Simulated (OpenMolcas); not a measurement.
# BPH6 (SMILES [BH3-][PH3+]): a chain of runs

We compute the energy (HF/ANO-XS-MB), then the energy (CASSCF(4,5)/ANO-XS-VDZ), then the energy (CASPT2(4,5)/ANO-XS-VDZ) of BPH6. 

The results are computed with OpenMolcas 26.06.

## (1) The system as given

BPH6 has 8 atoms, charge 0, and is taken as a singlet. As SMILES, `[BH3-][PH3+]`. The coordinates come from a PBE0-D4/def2-TZVP relaxation.

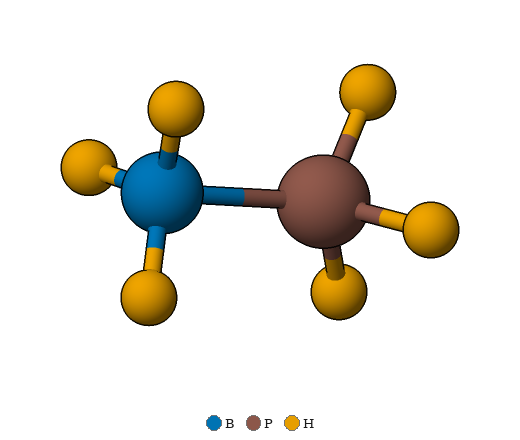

Viewed from a chosen angle; boron blue, phosphorus brown, hydrogen amber.

## (2) A single-point energy at HF/ANO-XS-MB (DKH2) (run 1)

coord.xyz reads:

```xyz
8

B     -0.556100     0.227200    -0.914000
P      0.433900    -0.181600     0.667700
H     -1.693400     0.343100    -0.520100
H     -0.367800    -0.730200    -1.628000
H     -0.055500     1.254200    -1.309900
H      0.418800     0.755700     1.718800
H      1.823100    -0.380300     0.547100
H      0.089200    -1.345200     1.382600
```

step1.inp reads:

```
>>> EXPORT MOLCAS_PRINT=2

&gateway
 coord
 coord.xyz
 basis
 ANO-XS-MB
 group
 NoSym

&seward
 relativistic
 R02E00

&scf
 prorbitals
 0
```

Launch:

```
$ export MOLCAS_MEM=1860
$ pymolcas step1.inp > step1.log
```

Log:

```text
--- Start Module: gateway ---
[...]
--- Stop Module: gateway /rc=_RC_ALL_IS_WELL_ ---
--- Start Module: seward ---
[...]
      Basis functions           20
--- Stop Module: seward /rc=_RC_ALL_IS_WELL_ ---
--- Start Module: scf ---
[...]
       Convergence after   7 Iterations
[...]
::    Total SCF energy                               -369.4419301419
[...]
      Total spin, S                                     0.0000000000
[...]
      Total electronic charge=   26.000000
      Total            charge=   -0.000000
[...]
      Dipole Moment (debye):
      Origin of the operator (angstrom)=    0.1568   -0.0672    0.2251
                   X=  2.7255E+00               Y= -1.1255E+00               Z=  4.3546E+00           Total=  5.2590E+00
      Quadrupole Moment (debye*angstrom):
[...]
--- Stop Module: scf /rc=_RC_ALL_IS_WELL_ ---
[...]
```

It took 1.7 s on 1 thread of Arm Neoverse V1, shared host; peak memory 0.37 GiB.

## (3) The energy at CASSCF(4,5)/ANO-XS-VDZ (DKH2, RICD fitting) (run 2)

coord.xyz is that of step 2.

step2.input reads:

```
* BH6P CASSCF
>>> EXPORT MOLCAS_PRINT=2

&GATEWAY
  Coord=coord.xyz
  Basis=ANO-XS-MB
  Group=NoSym

&SEWARD
  Relativistic=R02E00

&RASSCF
  FileOrb=$CurrDir/step1.ScfOrb
  Spin=1
  Nactel=4 0 0
  Inactive=11
  Ras2=5
  OrbListing=Nothing
>>> COPY $Project.RunFile RUNFIL1
>>> COPY $Project.RasOrb INPORB

&GATEWAY
  Coord=coord.xyz
  Basis=ANO-XS-VDZ
  Group=NoSym
  RICD

&SEWARD
  Relativistic=R02E00
>>> COPY $Project.RunFile RUNFIL2

&EXPBAS

&RASSCF
  FileOrb=$Project.ExpOrb
  Spin=1
  Nactel=4 0 0
  Inactive=11
  Ras2=5
  OrbListing=Nothing
  OrbAppear=Compact
```

Launch:

```
$ export MOLCAS_MEM=1860
$ pymolcas step2.input > step2.log
```

Log:

```text
--- Start Module: gateway ---
[...]
--- Stop Module: gateway /rc=_RC_ALL_IS_WELL_ ---
[...]
      Basis functions           20
[...]
      Number of active orbitals                  5
[...]
      Spin quantum number                      0.0
[...]
      Active orbitals                            5
[...]
      Number of CSFs                            50
[...]
      Number of root(s) required                 1
[...]
      Convergence after 12 iterations
[...]
      printout of CI-coefficients larger than  0.05 for root  1
      energy=    -369.468420
      conf/sym  11111     Coeff  Weight
             1  22000  -0.98819 0.97652
             8  20200   0.07337 0.00538
            15  udud0  -0.05177 0.00268
            17  udu0d  -0.05244 0.00275
            22  02020   0.07163 0.00513
      Natural orbitals and occupation numbers for root  1
      sym 1:   1.976473   1.976315   0.017539   0.017364   0.012309
      ************************************************************************************************************************
      *                                                    Final results                                                     *
[...]
::    RASSCF root number  1 Total energy:   -369.46842001
[...]
      Basis functions           34
[...]
--- Start Module: expbas ---
[...]
--- Stop Module: expbas /rc=_RC_ALL_IS_WELL_ ---
--- Start Module: rasscf ---
[...]
      Convergence after 43 iterations
[...]
      Natural orbitals and occupation numbers for root  1
      sym 1:   1.978340   1.970651   0.023700   0.002451   0.024858
      ************************************************************************************************************************
      *                                                    Final results                                                     *
[...]
::    RASSCF root number  1 Total energy:   -369.63908459
[...]
      Total electronic charge=   26.000000
      Total            charge=   -0.000000
[...]
      Dipole Moment (debye):
      Origin of the operator (angstrom)=    0.1568   -0.0672    0.2251
                   X=  2.5647E+00               Y= -1.1134E+00               Z=  4.0944E+00           Total=  4.9579E+00
      Quadrupole Moment (debye*angstrom):
[...]
--- Stop Module: rasscf /rc=_RC_ALL_IS_WELL_ ---
[...]
```

Wall time 5.1 s (1 thread of Arm Neoverse V1, shared host); peak memory 0.37 GiB.

## (4) A single-point energy at CASPT2(4,5)/ANO-XS-VDZ (DKH2, RICD fitting, ipea shift 0.25 Eh, pt2 variant SS) (run 3)

coord.xyz is that of step 3.

step3.inp reads:

```
&GATEWAY
  COORD = coord.xyz
  BASIS = ANO-XS-VDZ
  GROUP = NoSym
  RICD

&SEWARD
  RELATIVISTIC = R02E00

&RASSCF
  FILEORB = $CurrDir/step2.RasOrb
  SPIN = 1
  NACTEL = 4 0 0
  INACTIVE = 11
  RAS2 = 5
  ORBLISTING = Nothing
  ORBAPPEAR = Compact

&CASPT2
  IMAGINARY = 0.2
```

Launch:

```
$ export MOLCAS_MEM=1860
$ pymolcas step3.inp > step3.log
```

Log:

```text
--- Start Module: gateway ---
[...]
--- Stop Module: gateway /rc=_RC_ALL_IS_WELL_ ---
[...]
      Basis functions           34
[...]
--- Start Module: rasscf ---
[...]
      Number of active orbitals                  5
[...]
      Spin quantum number                      0.0
[...]
      Active orbitals                            5
[...]
      Number of CSFs                            50
[...]
      Number of root(s) required                 1
[...]
      Convergence after  4 iterations
[...]
      printout of CI-coefficients larger than  0.05 for root  1
      energy=    -369.639085
      conf/sym  11111     Coeff  Weight
             1  22000  -0.98725 0.97466
             8  20200   0.07795 0.00608
            13  20002   0.05166 0.00267
            17  udu0d  -0.06650 0.00442
            19  ud002  -0.05528 0.00306
            25  02002   0.06412 0.00411
      Natural orbitals and occupation numbers for root  1
      sym 1:   1.978340   1.970651   0.023700   0.002451   0.024858
      ************************************************************************************************************************
      *                                                    Final results                                                     *
[...]
::    RASSCF root number  1 Total energy:   -369.63908459
[...]
      Total electronic charge=   26.000000
      Total            charge=   -0.000000
[...]
      Dipole Moment (debye):
      Origin of the operator (angstrom)=    0.1568   -0.0672    0.2251
                   X=  2.5647E+00               Y= -1.1134E+00               Z=  4.0943E+00           Total=  4.9579E+00
      Quadrupole Moment (debye*angstrom):
[...]
--- Stop Module: rasscf /rc=_RC_ALL_IS_WELL_ ---
--- Start Module: caspt2 ---
[...]
      E2 (Variational):          -0.1081309022
      Total energy:            -369.7472154930
[...]
      Reference weight:           0.95247
[...]
::    CASPT2 Root  1     Total energy:   -369.74721549
[...]
--- Stop Module: caspt2 /rc=_RC_ALL_IS_WELL_ ---
[...]
```

It took 2 s on 1 thread of Arm Neoverse V1, shared host; peak memory 0.083 GiB.

## (5) Summary of results

| quantity | value |
| --- | --- |
| run 1, HF/ANO-XS-MB: total energy | -369.44193 Eh |
| run 1, HF/ANO-XS-MB: dipole moment | 5.26 D |
| run 1, HF/ANO-XS-MB: HOMO energy | -13.21 eV |
| run 1, HF/ANO-XS-MB: LUMO energy | 5.22 eV |
| run 1, HF/ANO-XS-MB: HOMO–LUMO gap | 18.43 eV |
| run 2, CASSCF(4,5)/ANO-XS-VDZ: total energy | -369.63908 Eh |
| run 2, CASSCF(4,5)/ANO-XS-VDZ: dipole moment (CASSCF density) | 4.96 D |
| run 3, CASPT2(4,5)/ANO-XS-VDZ: total energy | -369.74722 Eh |
| run 3, CASPT2(4,5)/ANO-XS-VDZ: dipole moment (CASSCF density) | 4.96 D |

**Reading.** Mulliken charges (run 1, HF/ANO-XS-MB) run from -0.50 on B1 to +0.15 on P2. Mulliken charges (run 3, CASPT2(4,5)/ANO-XS-VDZ) of the CASSCF density run from -0.45 on B1 to +0.36 on P2.
